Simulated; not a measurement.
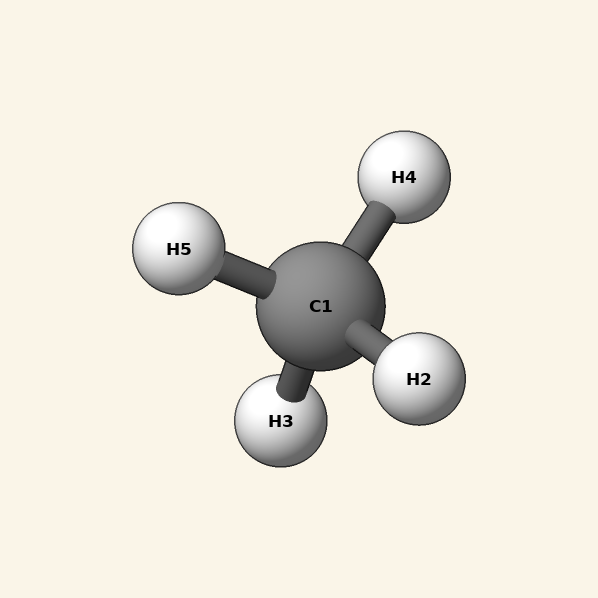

The questions are on Mulliken charges. Computed geometry: PBE0-D4/def2-TZVP optimisation. No frequency run is at hand to confirm it as a minimum. Method: RKS PBE0-D4/def2-TZVP.

Give the Mulliken charges atom by atom.

```json
{"atom": "C1", "value (e)": "−0.53"}
{"atom": "H2", "value (e)": "0.13"}
{"atom": "H3", "value (e)": "0.13"}
{"atom": "H4", "value (e)": "0.13"}
{"atom": "H5", "value (e)": "0.13"}
```

Mulliken values depend strongly on the basis set and can even reverse the polarity of a bond.

The PBE0-D4/def2-TZVP relaxation behind this (5 atoms in its input) took 0.96 s of wall time on 2 threads of AMD EPYC 9R14. The host was shared, so the time is rough. The program was a development build.
